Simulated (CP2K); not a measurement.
# F 1s spectrum of hexafluoroacetone

Hexafluoroacetone (C₃OF₆) as a free molecule: its F 1s excitations, computed by linear-response time-dependent DFT in CP2K (PBE with 45 % exact exchange, aug-cc-pVDZ basis) at a relaxed geometry; the core level is corrected by the GW2X method. Each line is drawn as a Gaussian of 0.6 eV full width. The dashed line marks the ionisation threshold.

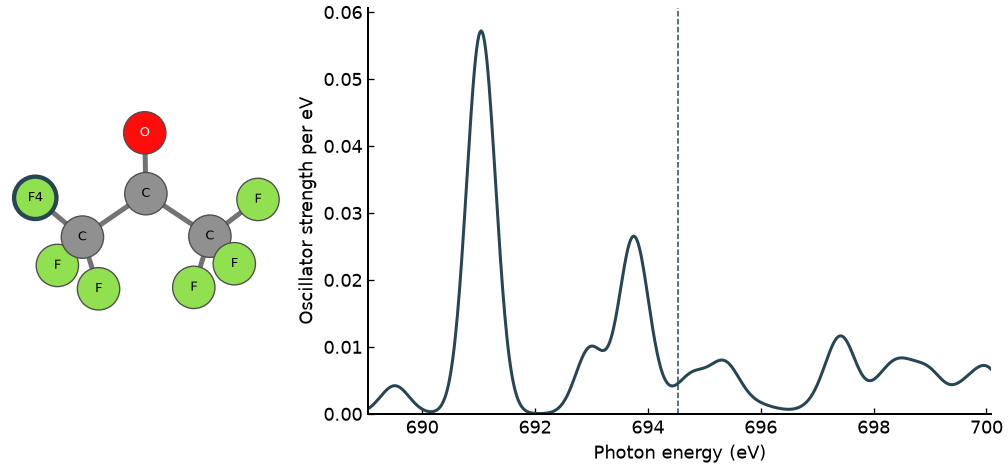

The first maximum, a weak one, lies at 689.5 eV, 5.0 eV below the threshold at 694.5 eV. F4 stands for six atoms with the same bonds; the curves are for one atom. Vibrations and relativity are left out; lines and thresholds can be off by up to about 3 eV. Past the threshold the finite basis replaces the continuum by separate lines, which shouldn't be read one by one.

Cost of the run (CP2K, core-level spectrum, PBEh(45%), all-electron, C3F6O, 10 atoms, basis aug-cc-pVDZ): 33 s of wall time on 2 threads of Arm Neoverse V1, shared host.
